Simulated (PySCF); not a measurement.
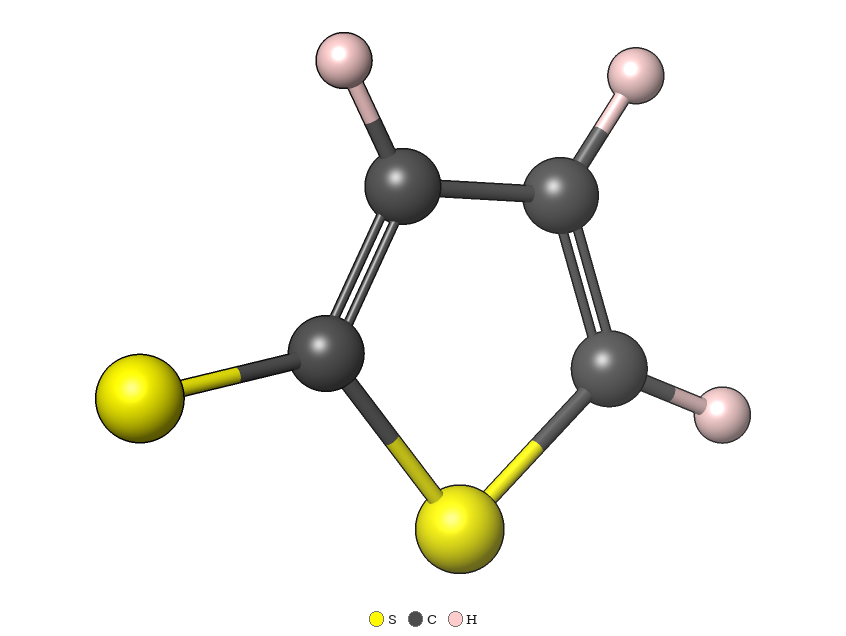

The species has charge −1 and is a spin singlet. Computed geometry: GFN2-xTB optimisation. No frequency run is at hand to confirm it as a minimum. Properties computed with ωB97X-D/def2-SVPD, gas phase (PySCF 2.14.0).

> Give the HOMO energy (Kohn–Sham orbital) at this level.

−2.10 eV.

> Give the mean static polarisability at this level.

106.3 bohr³.

Time and hardware: the TDDFT wB97X-D/def2-SVPD run behind this (9 atoms in its input) took 16 s of wall time on one thread (processor not recorded).
